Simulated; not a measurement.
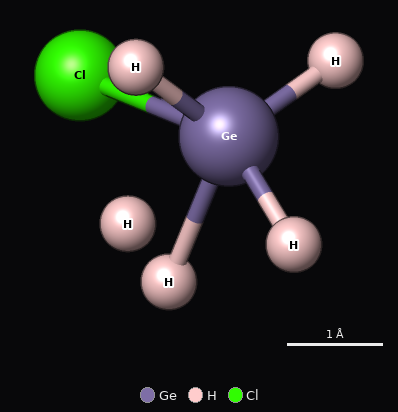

The structure as given in the input (ball-and-stick view, seen at a tilt). Sticks mark near contacts. Bond lengths as drawn: Cl–Ge 2.61 Å and Ge–H 1.54 to 1.87 Å.

## Molecular dynamics, with input and output: GeH5Cl (part 1 of 4)

GeH5Cl, computed with RKS PBE/def2-SVP.

It belongs to a series of runs on one base structure; here: dynamics from the highest image of the converged band.

**The input**
```yaml
crystal:
  periodic: [false, false, false]
  atoms:
    - { symbol: Ge, position_ang: [-0.197498, 0.0, -0.095223] }
    - { symbol: H, position_ang: [0.044582, 0.0, 1.762311] }
    - { symbol: H, position_ang: [1.365673, 0.0, 0.015281] }
    - { symbol: H, position_ang: [-0.60813, 1.332808, -0.754214] }
    - { symbol: H, position_ang: [-0.60813, -1.332808, -0.754214] }
    - { symbol: Cl, position_ang: [-2.494873, 0.0, 1.141974] }
    - { symbol: H, position_ang: [-0.871724, 0.0, 1.772484] }
basis:
  gaussian: { orbitals: def2-SVP }
hamiltonian:
  xc: pbe
md:
  timestep: 0.5
  n_steps: 200
  ensemble: nve
  temperature: 300.0
  initial_velocities: maxwell_boltzmann
  seed: 10055
```

Machine: 1 thread of Arm Neoverse V1, 24 GiB of memory available, shared host.

Run as:
```bash
dft run input.yaml --threads 1 --pin off --max-ram 2048MiB --backend cpu --events-out ev --progress --plain --runs-dir out
```

**The program's output**
```
Engine: dft, aarch64-unknown-linux-gnu
Functional definition: PBE
  parameter kappa = 0.804
  parameter beta = 0.06672455060314922
  exchange = pbe_x(kappa = kappa, mu = beta*pi^2/3)
  correlation = pbe_c(beta = beta)
836 factors; their error is unknown
mean field evaluation 1: about -69094.0778 eV, gradient 2.6e1 eV
mean field evaluation 2: about -69092.7309 eV, gradient 3.7e1 eV
mean field evaluation 4: about -69095.1513 eV, gradient 2.3e0 eV
mean field evaluation 8: about -69095.1179 eV, gradient 1.4e-2 eV
mean field -69095.11793485 eV, -2539.1987497527 hartree, gradient 2.3e-5 eV, S^2 0.000000; 0 other end points of the search recorded, 0 dependent functions left out
the calculation of the forces begins
reference -69095.11796539 eV, -2539.1987508751 hartree; 27, 27 occupied and 48, 48 virtual orbitals, 836 factors
md step     0: t =     0.00 fs  T =   300.0 K  F+E_penalty+E_count = -69095.11793485 eV  E_kin = 0.193890 eV  conserved = -69094.92404485 eV  (25 SCF iters)
these checks for a lower state are left out or cut short: starts, cluster_reference, orbital_swaps, neighbouring_geometries, increment
836 factors; their error is unknown
mean field evaluation 16: about -69095.1598 eV, gradient 7.6e-1 eV
mean field -69095.11553973 eV, -2539.1986617335 hartree, gradient 2.0e-5 eV, S^2 0.000000; 0 other end points of the search recorded, 0 dependent functions left out
the calculation of the forces begins
reference -69095.11557024 eV, -2539.1986628549 hartree; 27, 27 occupied and 48, 48 virtual orbitals, 836 factors
md step     1: t =     0.50 fs  T =   296.3 K  F+E_penalty+E_count = -69095.11553973 eV  E_kin = 0.191498 eV  conserved = -69094.92404141 eV  (26 SCF iters)
[... from here on the SCF iterations and repeated set-up lines of each step are left out, up to the last step ...]
md step     2: t =     1.00 fs  T =   284.5 K  F+E_penalty+E_count = -69095.10787649 eV  E_kin = 0.183885 eV  conserved = -69094.92399157 eV  (26 SCF iters)
md step     3: t =     1.50 fs  T =   266.0 K  F+E_penalty+E_count = -69095.09581881 eV  E_kin = 0.171920 eV  conserved = -69094.92389877 eV  (26 SCF iters)
md step     4: t =     2.00 fs  T =   243.1 K  F+E_penalty+E_count = -69095.08090256 eV  E_kin = 0.157126 eV  conserved = -69094.92377650 eV  (26 SCF iters)
md step     5: t =     2.50 fs  T =   218.9 K  F+E_penalty+E_count = -69095.06511122 eV  E_kin = 0.141465 eV  conserved = -69094.92364586 eV  (26 SCF iters)
md step     6: t =     3.00 fs  T =   196.5 K  F+E_penalty+E_count = -69095.05054474 eV  E_kin = 0.127013 eV  conserved = -69094.92353160 eV  (26 SCF iters)
md step     7: t =     3.50 fs  T =   178.8 K  F+E_penalty+E_count = -69095.03903490 eV  E_kin = 0.115579 eV  conserved = -69094.92345601 eV  (26 SCF iters)
md step     8: t =     4.00 fs  T =   167.7 K  F+E_penalty+E_count = -69095.03180132 eV  E_kin = 0.108369 eV  conserved = -69094.92343259 eV  (26 SCF iters)
md step     9: t =     4.50 fs  T =   163.7 K  F+E_penalty+E_count = -69095.02924325 eV  E_kin = 0.105781 eV  conserved = -69094.92346214 eV  (26 SCF iters)
md step    10: t =     5.00 fs  T =   166.2 K  F+E_penalty+E_count = -69095.03092625 eV  E_kin = 0.107394 eV  conserved = -69094.92353257 eV  (26 SCF iters)
md step    11: t =     5.50 fs  T =   173.5 K  F+E_penalty+E_count = -69095.03576494 eV  E_kin = 0.112141 eV  conserved = -69094.92362350 eV  (26 SCF iters)
md step    12: t =     6.00 fs  T =   183.6 K  F+E_penalty+E_count = -69095.04233980 eV  E_kin = 0.118628 eV  conserved = -69094.92371142 eV  (26 SCF iters)
md step    13: t =     6.50 fs  T =   194.2 K  F+E_penalty+E_count = -69095.04925875 eV  E_kin = 0.125482 eV  conserved = -69094.92377711 eV  (26 SCF iters)
md step    14: t =     7.00 fs  T =   203.7 K  F+E_penalty+E_count = -69095.05546617 eV  E_kin = 0.131659 eV  conserved = -69094.92380757 eV  (27 SCF iters)
md step    15: t =     7.50 fs  T =   211.4 K  F+E_penalty+E_count = -69095.06044556 eV  E_kin = 0.136646 eV  conserved = -69094.92379944 eV  (27 SCF iters)
md step    16: t =     8.00 fs  T =   217.4 K  F+E_penalty+E_count = -69095.06428757 eV  E_kin = 0.140532 eV  conserved = -69094.92375583 eV  (27 SCF iters)
md step    17: t =     8.50 fs  T =   222.7 K  F+E_penalty+E_count = -69095.06764642 eV  E_kin = 0.143961 eV  conserved = -69094.92368522 eV  (27 SCF iters)
md step    18: t =     9.00 fs  T =   229.0 K  F+E_penalty+E_count = -69095.07161604 eV  E_kin = 0.148016 eV  conserved = -69094.92359996 eV  (27 SCF iters)
md step    19: t =     9.50 fs  T =   238.4 K  F+E_penalty+E_count = -69095.07755896 eV  E_kin = 0.154050 eV  conserved = -69094.92350890 eV  (25 SCF iters)
md step    20: t =    10.00 fs  T =   253.0 K  F+E_penalty+E_count = -69095.08693804 eV  E_kin = 0.163514 eV  conserved = -69094.92342359 eV  (27 SCF iters)
md step    21: t =    10.50 fs  T =   275.1 K  F+E_penalty+E_count = -69095.10114591 eV  E_kin = 0.177792 eV  conserved = -69094.92335416 eV  (27 SCF iters)
md step    22: t =    11.00 fs  T =   306.4 K  F+E_penalty+E_count = -69095.12135290 eV  E_kin = 0.198043 eV  conserved = -69094.92330965 eV  (27 SCF iters)
md step    23: t =    11.50 fs  T =   348.2 K  F+E_penalty+E_count = -69095.14836484 eV  E_kin = 0.225064 eV  conserved = -69094.92330058 eV  (27 SCF iters)
md step    24: t =    12.00 fs  T =   400.9 K  F+E_penalty+E_count = -69095.18247245 eV  E_kin = 0.259133 eV  conserved = -69094.92333953 eV  (27 SCF iters)
md step    25: t =    12.50 fs  T =   463.9 K  F+E_penalty+E_count = -69095.22327733 eV  E_kin = 0.299835 eV  conserved = -69094.92344242 eV  (27 SCF iters)
md step    26: t =    13.00 fs  T =   535.1 K  F+E_penalty+E_count = -69095.26948116 eV  E_kin = 0.345853 eV  conserved = -69094.92362811 eV  (26 SCF iters)
md step    27: t =    13.50 fs  T =   610.8 K  F+E_penalty+E_count = -69095.31864943 eV  E_kin = 0.394735 eV  conserved = -69094.92391410 eV  (26 SCF iters)
md step    28: t =    14.00 fs  T =   685.0 K  F+E_penalty+E_count = -69095.36701954 eV  E_kin = 0.442715 eV  conserved = -69094.92430482 eV  (26 SCF iters)
md step    29: t =    14.50 fs  T =   750.1 K  F+E_penalty+E_count = -69095.40952941 eV  E_kin = 0.484760 eV  conserved = -69094.92476939 eV  (26 SCF iters)
md step    30: t =    15.00 fs  T =   797.1 K  F+E_penalty+E_count = -69095.44038978 eV  E_kin = 0.515178 eV  conserved = -69094.92521182 eV  (26 SCF iters)
md step    31: t =    15.50 fs  T =   818.8 K  F+E_penalty+E_count = -69095.45461343 eV  E_kin = 0.529164 eV  conserved = -69094.92544973 eV  (26 SCF iters)
md step    32: t =    16.00 fs  T =   813.0 K  F+E_penalty+E_count = -69095.45069711 eV  E_kin = 0.525441 eV  conserved = -69094.92525587 eV  (26 SCF iters)
md step    33: t =    16.50 fs  T =   787.9 K  F+E_penalty+E_count = -69095.43372877 eV  E_kin = 0.509216 eV  conserved = -69094.92451230 eV  (24 SCF iters)
md step    34: t =    17.00 fs  T =   763.2 K  F+E_penalty+E_count = -69095.41666972 eV  E_kin = 0.493253 eV  conserved = -69094.92341631 eV  (22 SCF iters)
md step    35: t =    17.50 fs  T =   765.0 K  F+E_penalty+E_count = -69095.41695878 eV  E_kin = 0.494428 eV  conserved = -69094.92253095 eV  (22 SCF iters)
md step    36: t =    18.00 fs  T =   813.4 K  F+E_penalty+E_count = -69095.44812525 eV  E_kin = 0.525680 eV  conserved = -69094.92244562 eV  (22 SCF iters)
md step    37: t =    18.50 fs  T =   909.9 K  F+E_penalty+E_count = -69095.51136880 eV  E_kin = 0.588094 eV  conserved = -69094.92327489 eV  (23 SCF iters)
md step    38: t =    19.00 fs  T =  1035.9 K  F+E_penalty+E_count = -69095.59404155 eV  E_kin = 0.669499 eV  conserved = -69094.92454271 eV  (22 SCF iters)
md step    39: t =    19.50 fs  T =  1161.9 K  F+E_penalty+E_count = -69095.67653785 eV  E_kin = 0.750936 eV  conserved = -69094.92560166 eV  (23 SCF iters)
md step    40: t =    20.00 fs  T =  1262.2 K  F+E_penalty+E_count = -69095.74185488 eV  E_kin = 0.815769 eV  conserved = -69094.92608570 eV  (22 SCF iters)
md step    41: t =    20.50 fs  T =  1323.5 K  F+E_penalty+E_count = -69095.78136516 eV  E_kin = 0.855364 eV  conserved = -69094.92600158 eV  (23 SCF iters)
md step    42: t =    21.00 fs  T =  1345.5 K  F+E_penalty+E_count = -69095.79515915 eV  E_kin = 0.869604 eV  conserved = -69094.92555507 eV  (23 SCF iters)
md step    43: t =    21.50 fs  T =  1337.2 K  F+E_penalty+E_count = -69095.78922302 eV  E_kin = 0.864255 eV  conserved = -69094.92496824 eV  (22 SCF iters)
md step    44: t =    22.00 fs  T =  1311.6 K  F+E_penalty+E_count = -69095.77211505 eV  E_kin = 0.847717 eV  conserved = -69094.92439783 eV  (25 SCF iters)
md step    45: t =    22.50 fs  T =  1282.0 K  F+E_penalty+E_count = -69095.75247765 eV  E_kin = 0.828549 eV  conserved = -69094.92392878 eV  (24 SCF iters)
md step    46: t =    23.00 fs  T =  1259.5 K  F+E_penalty+E_count = -69095.73760273 eV  E_kin = 0.814009 eV  conserved = -69094.92359376 eV  (25 SCF iters)
md step    47: t =    23.50 fs  T =  1252.4 K  F+E_penalty+E_count = -69095.73280956 eV  E_kin = 0.809415 eV  conserved = -69094.92339456 eV  (25 SCF iters)
md step    48: t =    24.00 fs  T =  1265.7 K  F+E_penalty+E_count = -69095.74132793 eV  E_kin = 0.818009 eV  conserved = -69094.92331851 eV  (25 SCF iters)
md step    49: t =    24.50 fs  T =  1301.4 K  F+E_penalty+E_count = -69095.76442995 eV  E_kin = 0.841076 eV  conserved = -69094.92335354 eV  (27 SCF iters)
md step    50: t =    25.00 fs  T =  1358.6 K  F+E_penalty+E_count = -69095.80159022 eV  E_kin = 0.878091 eV  conserved = -69094.92349919 eV  (25 SCF iters)
md step    51: t =    25.50 fs  T =  1433.9 K  F+E_penalty+E_count = -69095.85050329 eV  E_kin = 0.926732 eV  conserved = -69094.92377085 eV  (25 SCF iters)
md step    52: t =    26.00 fs  T =  1520.5 K  F+E_penalty+E_count = -69095.90688764 eV  E_kin = 0.982689 eV  conserved = -69094.92419911 eV  (24 SCF iters)
md step    53: t =    26.50 fs  T =  1608.2 K  F+E_penalty+E_count = -69095.96415265 eV  E_kin = 1.039356 eV  conserved = -69094.92479669 eV  (22 SCF iters)
md step    54: t =    27.00 fs  T =  1683.1 K  F+E_penalty+E_count = -69096.01332835 eV  E_kin = 1.087804 eV  conserved = -69094.92552396 eV  (21 SCF iters)
md step    55: t =    27.50 fs  T =  1729.4 K  F+E_penalty+E_count = -69096.04391799 eV  E_kin = 1.117701 eV  conserved = -69094.92621734 eV  (21 SCF iters)
md step    56: t =    28.00 fs  T =  1733.0 K  F+E_penalty+E_count = -69096.04659494 eV  E_kin = 1.120043 eV  conserved = -69094.92655188 eV  (22 SCF iters)
md step    57: t =    28.50 fs  T =  1689.6 K  F+E_penalty+E_count = -69096.01813388 eV  E_kin = 1.092009 eV  conserved = -69094.92612518 eV  (22 SCF iters)
md step    58: t =    29.00 fs  T =  1612.8 K  F+E_penalty+E_count = -69095.96709166 eV  E_kin = 1.042338 eV  conserved = -69094.92475327 eV  (22 SCF iters)
md step    59: t =    29.50 fs  T =  1536.2 K  F+E_penalty+E_count = -69095.91572223 eV  E_kin = 0.992832 eV  conserved = -69094.92289008 eV  (22 SCF iters)
md step    60: t =    30.00 fs  T =  1502.4 K  F+E_penalty+E_count = -69095.89259413 eV  E_kin = 0.970975 eV  conserved = -69094.92161951 eV  (22 SCF iters)
md step    61: t =    30.50 fs  T =  1539.2 K  F+E_penalty+E_count = -69095.91666509 eV  E_kin = 0.994801 eV  conserved = -69094.92186434 eV  (22 SCF iters)
md step    62: t =    31.00 fs  T =  1641.2 K  F+E_penalty+E_count = -69095.98420863 eV  E_kin = 1.060731 eV  conserved = -69094.92347788 eV  (22 SCF iters)
md step    63: t =    31.50 fs  T =  1772.4 K  F+E_penalty+E_count = -69096.07090598 eV  E_kin = 1.145516 eV  conserved = -69094.92538972 eV  (21 SCF iters)
md step    64: t =    32.00 fs  T =  1888.5 K  F+E_penalty+E_count = -69096.14714262 eV  E_kin = 1.220538 eV  conserved = -69094.92660475 eV  (21 SCF iters)
md step    65: t =    32.50 fs  T =  1958.9 K  F+E_penalty+E_count = -69096.19285110 eV  E_kin = 1.266019 eV  conserved = -69094.92683212 eV  (21 SCF iters)
md step    66: t =    33.00 fs  T =  1974.8 K  F+E_penalty+E_count = -69096.20262704 eV  E_kin = 1.276292 eV  conserved = -69094.92633511 eV  (21 SCF iters)
md step    67: t =    33.50 fs  T =  1944.9 K  F+E_penalty+E_count = -69096.18249176 eV  E_kin = 1.256972 eV  conserved = -69094.92551997 eV  (21 SCF iters)
md step    68: t =    34.00 fs  T =  1886.6 K  F+E_penalty+E_count = -69096.14400824 eV  E_kin = 1.219316 eV  conserved = -69094.92469237 eV  (21 SCF iters)
md step    69: t =    34.50 fs  T =  1818.9 K  F+E_penalty+E_count = -69096.09956553 eV  E_kin = 1.175561 eV  conserved = -69094.92400449 eV  (22 SCF iters)
md step    70: t =    35.00 fs  T =  1758.2 K  F+E_penalty+E_count = -69096.05980885 eV  E_kin = 1.136307 eV  conserved = -69094.92350204 eV  (22 SCF iters)
md step    71: t =    35.50 fs  T =  1716.7 K  F+E_penalty+E_count = -69096.03270182 eV  E_kin = 1.109522 eV  conserved = -69094.92317935 eV  (21 SCF iters)
md step    72: t =    36.00 fs  T =  1702.7 K  F+E_penalty+E_count = -69096.02344606 eV  E_kin = 1.100429 eV  conserved = -69094.92301687 eV  (21 SCF iters)
md step    73: t =    36.50 fs  T =  1720.1 K  F+E_penalty+E_count = -69096.03468054 eV  E_kin = 1.111678 eV  conserved = -69094.92300214 eV  (21 SCF iters)
md step    74: t =    37.00 fs  T =  1769.3 K  F+E_penalty+E_count = -69096.06661797 eV  E_kin = 1.143476 eV  conserved = -69094.92314170 eV  (21 SCF iters)
md step    75: t =    37.50 fs  T =  1846.6 K  F+E_penalty+E_count = -69096.11694626 eV  E_kin = 1.193486 eV  conserved = -69094.92345998 eV  (22 SCF iters)
md step    76: t =    38.00 fs  T =  1944.2 K  F+E_penalty+E_count = -69096.18050629 eV  E_kin = 1.256519 eV  conserved = -69094.92398715 eV  (21 SCF iters)
md step    77: t =    38.50 fs  T =  2048.9 K  F+E_penalty+E_count = -69096.24895984 eV  E_kin = 1.324234 eV  conserved = -69094.92472586 eV  (21 SCF iters)
md step    78: t =    39.00 fs  T =  2143.5 K  F+E_penalty+E_count = -69096.31093931 eV  E_kin = 1.385338 eV  conserved = -69094.92560086 eV  (22 SCF iters)
md step    79: t =    39.50 fs  T =  2208.0 K  F+E_penalty+E_count = -69096.35343613 eV  E_kin = 1.427037 eV  conserved = -69094.92639935 eV  (22 SCF iters)
md step    80: t =    40.00 fs  T =  2225.7 K  F+E_penalty+E_count = -69096.36522678 eV  E_kin = 1.438471 eV  conserved = -69094.92675581 eV  (22 SCF iters)
md step    81: t =    40.50 fs  T =  2191.1 K  F+E_penalty+E_count = -69096.34237962 eV  E_kin = 1.416107 eV  conserved = -69094.92627289 eV  (22 SCF iters)
md step    82: t =    41.00 fs  T =  2118.1 K  F+E_penalty+E_count = -69096.29379647 eV  E_kin = 1.368943 eV  conserved = -69094.92485297 eV  (22 SCF iters)
md step    83: t =    41.50 fs  T =  2040.6 K  F+E_penalty+E_count = -69096.24191110 eV  E_kin = 1.318851 eV  conserved = -69094.92306040 eV  (22 SCF iters)
md step    84: t =    42.00 fs  T =  1998.8 K  F+E_penalty+E_count = -69096.21383390 eV  E_kin = 1.291852 eV  conserved = -69094.92198199 eV  (22 SCF iters)
md step    85: t =    42.50 fs  T =  2016.4 K  F+E_penalty+E_count = -69096.22556877 eV  E_kin = 1.303199 eV  conserved = -69094.92236994 eV  (22 SCF iters)
md step    86: t =    43.00 fs  T =  2084.9 K  F+E_penalty+E_count = -69096.27138191 eV  E_kin = 1.347478 eV  conserved = -69094.92390403 eV  (22 SCF iters)
md step    87: t =    43.50 fs  T =  2170.5 K  F+E_penalty+E_count = -69096.32829452 eV  E_kin = 1.402766 eV  conserved = -69094.92552866 eV  (21 SCF iters)
md step    88: t =    44.00 fs  T =  2235.4 K  F+E_penalty+E_count = -69096.37117452 eV  E_kin = 1.444765 eV  conserved = -69094.92640911 eV  (21 SCF iters)
md step    89: t =    44.50 fs  T =  2257.3 K  F+E_penalty+E_count = -69096.38528421 eV  E_kin = 1.458894 eV  conserved = -69094.92639063 eV  (22 SCF iters)
md step    90: t =    45.00 fs  T =  2233.5 K  F+E_penalty+E_count = -69096.36929896 eV  E_kin = 1.443520 eV  conserved = -69094.92577908 eV  (22 SCF iters)
md step    91: t =    45.50 fs  T =  2176.0 K  F+E_penalty+E_count = -69096.33130554 eV  E_kin = 1.406344 eV  conserved = -69094.92496131 eV  (22 SCF iters)
md step    92: t =    46.00 fs  T =  2102.7 K  F+E_penalty+E_count = -69096.28314871 eV  E_kin = 1.358946 eV  conserved = -69094.92420276 eV  (21 SCF iters)
md step    93: t =    46.50 fs  T =  2031.0 K  F+E_penalty+E_count = -69096.23628678 eV  E_kin = 1.312664 eV  conserved = -69094.92362267 eV  (21 SCF iters)
md step    94: t =    47.00 fs  T =  1975.1 K  F+E_penalty+E_count = -69096.19974030 eV  E_kin = 1.276495 eV  conserved = -69094.92324499 eV  (21 SCF iters)
md step    95: t =    47.50 fs  T =  1944.1 K  F+E_penalty+E_count = -69096.17952256 eV  E_kin = 1.256474 eV  conserved = -69094.92304895 eV  (21 SCF iters)
md step    96: t =    48.00 fs  T =  1943.1 K  F+E_penalty+E_count = -69096.17880358 eV  E_kin = 1.255794 eV  conserved = -69094.92300941 eV  (21 SCF iters)
md step    97: t =    48.50 fs  T =  1973.0 K  F+E_penalty+E_count = -69096.19824860 eV  E_kin = 1.275141 eV  conserved = -69094.92310810 eV  (22 SCF iters)
md step    98: t =    49.00 fs  T =  2031.4 K  F+E_penalty+E_count = -69096.23626085 eV  E_kin = 1.312916 eV  conserved = -69094.92334495 eV  (22 SCF iters)
md step    99: t =    49.50 fs  T =  2112.4 K  F+E_penalty+E_count = -69096.28899895 eV  E_kin = 1.365266 eV  conserved = -69094.92373315 eV  (22 SCF iters)
md step   100: t =    50.00 fs  T =  2206.3 K  F+E_penalty+E_count = -69096.35022203 eV  E_kin = 1.425930 eV  conserved = -69094.92429207 eV  (22 SCF iters)
md step   101: t =    50.50 fs  T =  2299.5 K  F+E_penalty+E_count = -69096.41114766 eV  E_kin = 1.486136 eV  conserved = -69094.92501160 eV  (22 SCF iters)
md step   102: t =    51.00 fs  T =  2375.0 K  F+E_penalty+E_count = -69096.46078251 eV  E_kin = 1.534974 eV  conserved = -69094.92580892 eV  (21 SCF iters)
md step   103: t =    51.50 fs  T =  2415.2 K  F+E_penalty+E_count = -69096.48740585 eV  E_kin = 1.560932 eV  conserved = -69094.92647375 eV  (21 SCF iters)
md step   104: t =    52.00 fs  T =  2406.4 K  F+E_penalty+E_count = -69096.48194254 eV  E_kin = 1.555288 eV  conserved = -69094.92665425 eV  (21 SCF iters)
md step   105: t =    52.50 fs  T =  2347.6 K  F+E_penalty+E_count = -69096.44322444 eV  E_kin = 1.517240 eV  conserved = -69094.92598438 eV  (21 SCF iters)
md step   106: t =    53.00 fs  T =  2256.9 K  F+E_penalty+E_count = -69096.38303381 eV  E_kin = 1.458619 eV  conserved = -69094.92441472 eV  (21 SCF iters)
md step   107: t =    53.50 fs  T =  2171.6 K  F+E_penalty+E_count = -69096.32607158 eV  E_kin = 1.403511 eV  conserved = -69094.92256082 eV  (21 SCF iters)
md step   108: t =    54.00 fs  T =  2133.4 K  F+E_penalty+E_count = -69096.30036373 eV  E_kin = 1.378832 eV  conserved = -69094.92153220 eV  (21 SCF iters)
md step   109: t =    54.50 fs  T =  2164.8 K  F+E_penalty+E_count = -69096.32117087 eV  E_kin = 1.399115 eV  conserved = -69094.92205590 eV  (21 SCF iters)
```

Run time: the PBE/def2-SVP dynamics run behind this (7 atoms in its input) took 5.5 min (wall time) on one thread of Arm Neoverse V1. The machine was shared, and the program was a development build.
